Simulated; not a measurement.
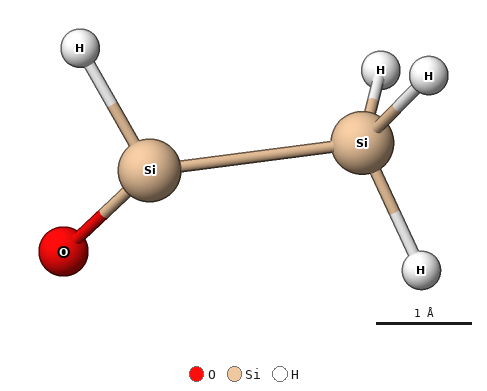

**Figure 1.** The structure as given in the input (ball-and-stick view, seen at a tilt). Bond lengths as drawn: H–Si 1.49 Å, O–Si 1.66 Å and Si–Si 2.34 Å.

Geometry relaxation of Si$_{2}$H$_{4}$O (part 1 of 2)

- system: Si$_{2}$H$_{4}$O
- method: PBE0/def2-SVP, RKS

Figures and captions count atoms from 1; the log counts them from 0 in places.

**Input file**
```yaml
crystal:
  periodic: [false, false, false]
  atoms:
    - {symbol: O, position_ang: [-0.929000, 0.938400, -1.717100]}
    - {symbol: Si, position_ang: [0.090400, 1.134000, -0.425000]}
    - {symbol: Si, position_ang: [0.314200, -0.774200, 0.917600]}
    - {symbol: H, position_ang: [1.378700, 1.582300, -1.024400]}
    - {symbol: H, position_ang: [1.190000, -0.426800, 2.069000]}
    - {symbol: H, position_ang: [0.883900, -1.960400, 0.216700]}
    - {symbol: H, position_ang: [-1.030200, -1.148700, 1.437600]}
basis:
  gaussian:
    orbitals: def2-SVP
hamiltonian:
  xc: pbe0
relax: {}
```

Run on 1 thread of Arm Neoverse V1, 24 GiB of memory available, shared host.

Launch command:
```bash
dft run job.yaml --threads 1 --pin off --max-ram 3480MiB --events-out events.jsonl --progress --plain --runs-dir runs
```

**The program's output**
```
The last accepted step is kept in runs//last_step.txt (removed where the run ends without a failure and the disk answers)
Functional definition: PBE0
  name "PBE0"
  parameter a = 0.25
  parameter kappa = 0.804
  parameter beta = 0.06672455060314922
  exchange = (1 - a)*pbe_x(kappa = kappa, mu = beta*pi^2/3) + a*exact_x
  correlation = pbe_c(beta = beta)
704 factors; integrals over basis functions are off by at most 4.0e-4 eV
mean field evaluation 1: about -17841.6628 eV, gradient 6.1e1 eV
mean field evaluation 2: about -17708.0612 eV, gradient 1.9e2 eV
mean field evaluation 4: about -17849.7781 eV, gradient 1.0e1 eV
mean field evaluation 8: about -17850.0525 eV, gradient 1.6e-1 eV
mean field evaluation 16: about -17850.0513 eV, gradient 5.4e-5 eV
mean field -17850.05125978 eV, -655.9772845976 hartree, gradient 5.4e-5 eV, S^2 0.000000; 0 other end points of the search recorded, 0 dependent functions left out
the calculation of the forces begins
reference -17850.05128311 eV, -655.9772854549 hartree; 20, 20 occupied and 50, 50 virtual orbitals, 704 factors
relax step   1: F+E_penalty+E_count = -17850.05125978 eV  Δ(F+E_penalty+E_count) = +0.000e0 eV  max|allowed force component| = 4.797e0 eV/Å  Δτ_max = 0.0000 Å  (26 SCF iters, accepted)
these checks for a lower state are left out or cut short: starts, cluster_reference, orbital_swaps, neighbouring_geometries, increment
704 factors; integrals over basis functions are off by at most 4.2e-4 eV
mean field -17850.68170891 eV, -656.0004531760 hartree, gradient 2.2e-5 eV, S^2 0.000000; 0 other end points of the search recorded, 0 dependent functions left out
[... from here on the field's lines of each further geometry are left out, up to the last ...]
relax step   2: F+E_penalty+E_count = -17850.68170891 eV  Δ(F+E_penalty+E_count) = -6.304e-1 eV  max|allowed force component| = 3.616e0 eV/Å  Δτ_max = 0.1948 Å  (29 SCF iters, accepted)
relax step   3: F+E_penalty+E_count = -17851.00094096 eV  Δ(F+E_penalty+E_count) = -3.192e-1 eV  max|allowed force component| = 7.384e-1 eV/Å  Δτ_max = 0.1999 Å  (27 SCF iters, accepted)
relax step   4: F+E_penalty+E_count = -17851.04310955 eV  Δ(F+E_penalty+E_count) = -4.217e-2 eV  max|allowed force component| = 2.032e-1 eV/Å  Δτ_max = 0.1997 Å  (27 SCF iters, accepted)
relax step   5: F+E_penalty+E_count = -17851.05438542 eV  Δ(F+E_penalty+E_count) = -1.128e-2 eV  max|allowed force component| = 4.133e-2 eV/Å  Δτ_max = 0.0637 Å  (27 SCF iters, accepted)
relax step   6: F+E_penalty+E_count = -17851.05520638 eV  Δ(F+E_penalty+E_count) = -8.210e-4 eV  max|allowed force component| = 2.290e-2 eV/Å  Δτ_max = 0.0310 Å  (23 SCF iters, accepted)
relax step   7: F+E_penalty+E_count = -17851.05552574 eV  Δ(F+E_penalty+E_count) = -3.194e-4 eV  max|allowed force component| = 5.678e-3 eV/Å  Δτ_max = 0.0320 Å  (23 SCF iters, accepted)
relax step   8: F+E_penalty+E_count = -17851.04998594 eV  Δ(F+E_penalty+E_count) = +5.540e-3 eV  max|allowed force component| = 5.677e-1 eV/Å  Δτ_max = 0.1900 Å  (27 SCF iters, rejected (line search))
relax step   9: F+E_penalty+E_count = -17851.05576018 eV  Δ(F+E_penalty+E_count) = -2.344e-4 eV  max|allowed force component| = 1.493e-1 eV/Å  Δτ_max = 0.0933 Å  (27 SCF iters, accepted)
relax step  10: F+E_penalty+E_count = -17851.05602601 eV  Δ(F+E_penalty+E_count) = -2.658e-4 eV  max|allowed force component| = 1.006e-1 eV/Å  Δτ_max = 0.0114 Å  (24 SCF iters, accepted)
relax step  11: F+E_penalty+E_count = -17851.05640490 eV  Δ(F+E_penalty+E_count) = -3.789e-4 eV  max|allowed force component| = 3.172e-3 eV/Å  Δτ_max = 0.0253 Å  (23 SCF iters, accepted)
relax step  12: F+E_penalty+E_count = -17851.05670899 eV  Δ(F+E_penalty+E_count) = -3.041e-4 eV  max|allowed force component| = 3.896e-2 eV/Å  Δτ_max = 0.0632 Å  (23 SCF iters, accepted)
relax step  13: F+E_penalty+E_count = -17851.05425357 eV  Δ(F+E_penalty+E_count) = +2.455e-3 eV  max|allowed force component| = 3.841e-1 eV/Å  Δτ_max = 0.1508 Å  (28 SCF iters, rejected (line search))
relax step  14: F+E_penalty+E_count = -17851.04870007 eV  Δ(F+E_penalty+E_count) = +8.009e-3 eV  max|allowed force component| = 2.174e-1 eV/Å  Δτ_max = 0.0440 Å  (23 SCF iters, rejected (line search))
relax step  15: F+E_penalty+E_count = -17851.05695893 eV  Δ(F+E_penalty+E_count) = -2.499e-4 eV  max|allowed force component| = 1.585e-3 eV/Å  Δτ_max = 0.0212 Å  (23 SCF iters, accepted)
relax step  16: F+E_penalty+E_count = -17851.05714285 eV  Δ(F+E_penalty+E_count) = -1.839e-4 eV  max|allowed force component| = 1.148e-2 eV/Å  Δτ_max = 0.0389 Å  (24 SCF iters, accepted)
relax step  17: F+E_penalty+E_count = -17851.05708028 eV  Δ(F+E_penalty+E_count) = +6.257e-5 eV  max|allowed force component| = 9.755e-2 eV/Å  Δτ_max = 0.0680 Å  (23 SCF iters, rejected (line search))
relax step  18: F+E_penalty+E_count = -17851.05726860 eV  Δ(F+E_penalty+E_count) = -1.257e-4 eV  max|allowed force component| = 2.939e-2 eV/Å  Δτ_max = 0.0331 Å  (24 SCF iters, accepted)
relax step  19: F+E_penalty+E_count = -17851.05731405 eV  Δ(F+E_penalty+E_count) = -4.545e-5 eV  max|allowed force component| = 4.221e-2 eV/Å  Δτ_max = 0.0355 Å  (24 SCF iters, accepted)
relax step  20: F+E_penalty+E_count = -17851.05738321 eV  Δ(F+E_penalty+E_count) = -6.916e-5 eV  max|allowed force component| = 3.859e-2 eV/Å  Δτ_max = 0.0063 Å  (22 SCF iters, accepted)
relax step  21: F+E_penalty+E_count = -17851.05747571 eV  Δ(F+E_penalty+E_count) = -9.250e-5 eV  max|allowed force component| = 1.199e-2 eV/Å  Δτ_max = 0.0193 Å  (23 SCF iters, accepted)
relax step  22: F+E_penalty+E_count = -17851.05749189 eV  Δ(F+E_penalty+E_count) = -1.618e-5 eV  max|allowed force component| = 1.610e-2 eV/Å  Δτ_max = 0.0354 Å  (24 SCF iters, accepted)
relax step  23: F+E_penalty+E_count = -17851.05753262 eV  Δ(F+E_penalty+E_count) = -4.073e-5 eV  max|allowed force component| = 1.421e-2 eV/Å  Δτ_max = 0.0058 Å  (22 SCF iters, accepted)
the calculation of the forces begins
reference -17851.05756268 eV, -656.0142655470 hartree; 20, 20 occupied and 50, 50 virtual orbitals, 704 factors
relax step  24: F+E_penalty+E_count = -17851.05753856 eV  Δ(F+E_penalty+E_count) = -5.944e-6 eV  max|allowed force component| = 4.623e-3 eV/Å  Δτ_max = 0.0106 Å  (24 SCF iters, accepted)
704 factors; integrals over basis functions are off by at most 2.3e-4 eV
mean field evaluation 160: about -17851.0575 eV, gradient 1.4e-4 eV
```

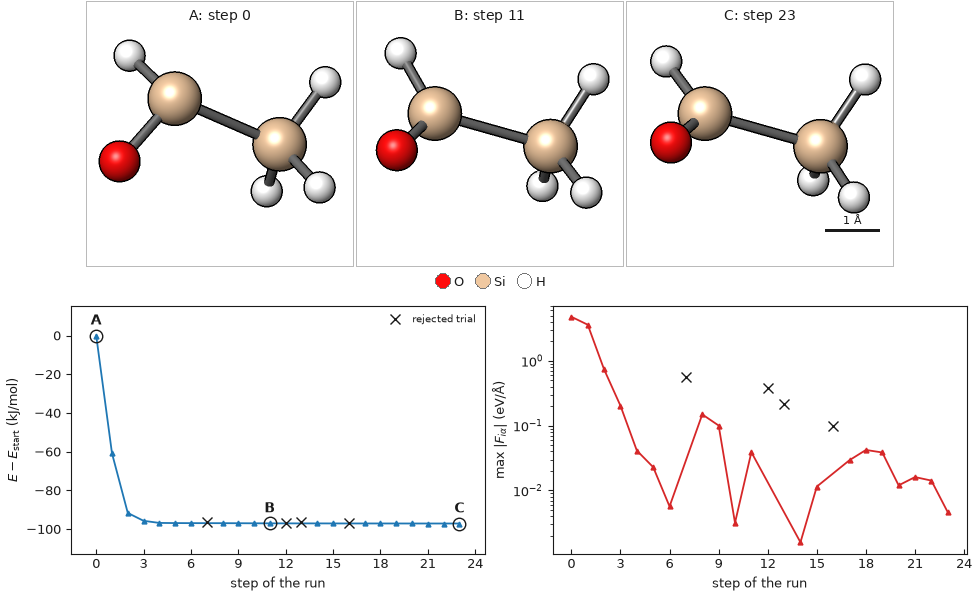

**Figure 2.** Frames of the relaxation (ball-and-stick view, seen at a tilt) above the curves, on which the letters mark them (the first geometry is step 0 here and step 1 in the log).

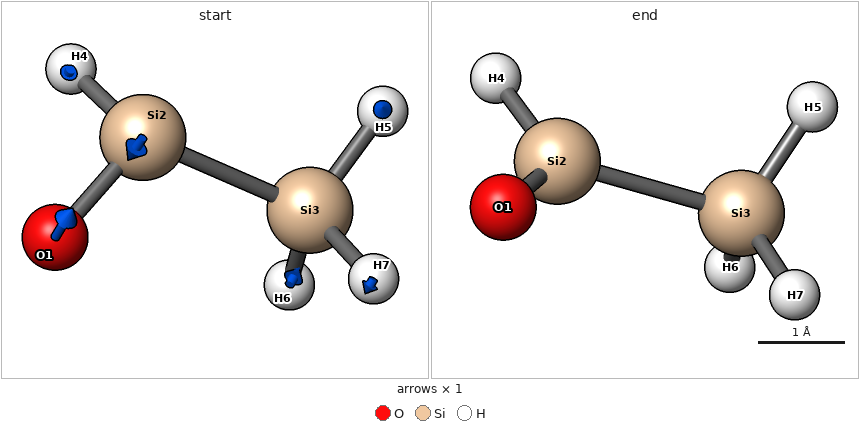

**Figure 3.** Before (left) and after (right) the relaxation, at one scale (ball-and-stick view, seen at a tilt). The blue arrows give the displacements, at true length. Over 23 geometry steps the energy falls by 97.1 kJ/mol. Largest force component: 4.8 eV/Å at the start, 0.0046 eV/Å at the end. The line search rejected the trial steps at points 7, 12, 13, 16 (counted from 0) and went back. The atom that moves furthest after the best rigid fit is O1 (0.61 Å). Largest moves by element: O 0.61 Å, Si 0.41 Å, H 0.30 Å. Among the contacts that change: O1–Si2 1.657 → 1.538 Å, Si2–H4 1.490 → 1.502 Å, Si2–Si3 2.344 → 2.355 Å. Among the angles that change: O1–Si2–H4 104.7° → 122.2°, O1–Si2–Si3 114.2° → 123.8°, Si2–Si3–H6 114.5° → 108.6°. (Atoms are counted from 1 in the order of the input.)

```
mean field -17851.05753856 eV, -656.0142646608 hartree, gradient 1.2e-5 eV, S^2 0.000000; 1 other end points of the search recorded, 0 dependent functions left out
the calculation of the forces begins
reference -17851.05756268 eV, -656.0142655470 hartree; 20, 20 occupied and 50, 50 virtual orbitals, 704 factors
Total energy: -17851.05756268 eV, -656.0142655470 hartree
Atom 0 at    -1.146722     1.356999    -1.341313 Å, force     0.002877    -0.001194     0.001977 eV/Å
Atom 1 at     0.174136     0.862072    -0.728362 Å, force    -0.004623     0.000603    -0.002040 eV/Å
Atom 2 at     0.306935    -0.816869     0.918233 Å, force     0.000592     0.000235     0.001630 eV/Å
Atom 3 at     1.505708     1.420862    -1.141023 Å, force     0.001743     0.000488     0.000039 eV/Å
Atom 4 at     0.985103    -0.249796     2.124345 Å, force     0.000182     0.000977    -0.000143 eV/Å
Atom 5 at     1.137877    -1.940622     0.386447 Å, force     0.000380    -0.000823    -0.001000 eV/Å
Atom 6 at    -1.065036    -1.288047     1.256072 Å, force    -0.001152    -0.000286    -0.000463 eV/Å
Dipole moment:     0.566373    -0.320091     0.367865 e Å
```

**Trajectory as extended XYZ (Å, eV, eV/Å), 24 frames, from step=1 to step=24**
```
7
Properties=species:S:1:pos:R:3:forces:R:3 step=1 energy=-17850.05126
O    -0.9290    0.9384   -1.7171    1.6992   0.7561   3.5192
Si    0.0904    1.1340   -0.4250   -1.8347  -1.7526  -4.7972
Si    0.3142   -0.7742    0.9176   -0.3944   0.0875   0.8170
H     1.3787    1.5823   -1.0244    0.3889   0.7262   0.6332
H     1.1900   -0.4268    2.0690    0.1275  -0.0352   0.1234
H     0.8839   -1.9604    0.2167    0.0803   0.2080  -0.3088
H    -1.0302   -1.1487    1.4376   -0.0668   0.0099   0.0133
7
Properties=species:S:1:pos:R:3:forces:R:3 step=2 energy=-17850.68171
O    -1.0026    0.9864   -1.6935    2.0498   0.1579   2.7646
Si    0.1482    0.9949   -0.5485   -1.9635  -0.4956  -3.6159
Si    0.2975   -0.7865    0.9714   -0.0024   0.0753   0.1372
H     1.4232    1.6620   -1.0071   -0.0455   0.1609   0.5781
H     1.1965   -0.4294    2.1017    0.0527  -0.0192   0.1089
H     0.8915   -1.9237    0.1977    0.0002   0.1069  -0.0156
H    -1.0564   -1.1591    1.4527   -0.0914   0.0138   0.0427
7
Properties=species:S:1:pos:R:3:forces:R:3 step=3 energy=-17851.00094
O    -1.0118    0.9675   -1.7102    0.7384  -0.0504   0.6859
Si    0.1751    0.8754   -0.7065   -0.6289   0.1365  -0.5216
Si    0.2879   -0.7745    0.9871    0.0303   0.0636  -0.3277
H     1.4164    1.7238   -0.8622   -0.1409  -0.0779   0.0471
H     1.2336   -0.4483    2.0938    0.0363   0.0577  -0.0363
H     0.8536   -1.8796    0.1428   -0.0452  -0.1235   0.2287
H    -1.0568   -1.1198    1.5295    0.0100  -0.0060  -0.0761
7
Properties=species:S:1:pos:R:3:forces:R:3 step=4 energy=-17851.04311
O    -1.0264    1.0188   -1.6636    0.0628   0.0297   0.1192
Si    0.1712    0.8845   -0.7045    0.0118  -0.0492  -0.2032
Si    0.3047   -0.7933    0.9403    0.0495  -0.0980  -0.0106
H     1.3990    1.7453   -0.8307   -0.0622   0.0063   0.0430
H     1.2654   -0.3742    2.0145   -0.1785  -0.0212  -0.0064
H     0.8512   -2.0210    0.2838    0.0449   0.0264  -0.0461
H    -1.0670   -1.1156    1.4346    0.0717   0.1061   0.1040
7
Properties=species:S:1:pos:R:3:forces:R:3 step=5 energy=-17851.05438
O    -1.0501    1.0663   -1.6284   -0.0144  -0.0107  -0.0039
Si    0.1777    0.8616   -0.7256    0.0278   0.0413   0.0179
Si    0.3091   -0.8127    0.9266    0.0034   0.0174  -0.0353
H     1.4077    1.7171   -0.8432   -0.0079  -0.0121  -0.0085
H     1.2165   -0.3557    2.0235   -0.0310  -0.0025   0.0095
H     0.8991   -2.0272    0.2868   -0.0038  -0.0290   0.0062
H    -1.0619   -1.1047    1.4347    0.0259  -0.0044   0.0141
```

Timing: the run behind this (7 atoms in its input) took 45 s (wall time) on one thread of Arm Neoverse V1. The machine was shared with other jobs. The program was a development build.
